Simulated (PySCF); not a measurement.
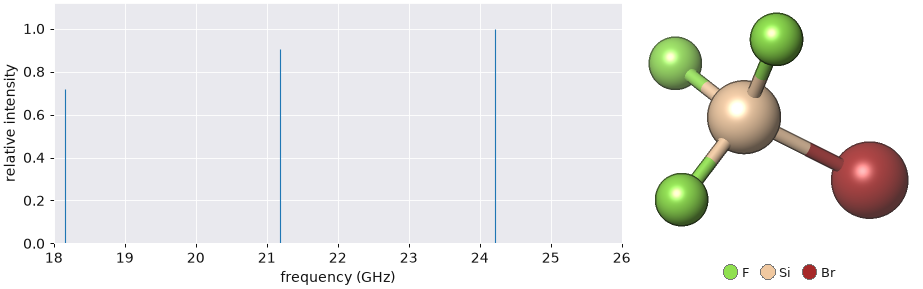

SiBrF₃ (bromotrifluorosilane), SMILES F[Si](F)(F)Br. Simulated rotational absorption lines between 18 and 26 GHz at 3 K: rigid rotor with the equilibrium constants and dipole of one optimised conformer (PBE0-D3(BJ)/def2-SVP, PySCF), commonest isotopes; no centrifugal distortion, hyperfine structure, internal rotation or nuclear-spin weights; lines within 1 MHz of each other are summed.

> What are the rotational constants, and what kind of rotor is it?

Rotational constants A, B, C = 3.996, 1.513, 1.513 GHz; Ray's κ = −1.00, a prolate symmetric top.

> Which dipole components drive the lines?

|μa|, |μb|, |μc| = 0.95, 0.00, 0.00 D; a-type lines carry 100 % of the intensity in this range.

Known limits of this run: coarse grid, loose stop and no frequency check, small forces are noise and the end may be a saddle.

Cost: the PBE0-D3(BJ)/def2-SVP geometry optimisation behind this (5 atoms in its input) took 34 s of wall time on one thread of Arm Neoverse V1, with a peak memory of 0.37 GiB. The host was shared, so the time is rough.
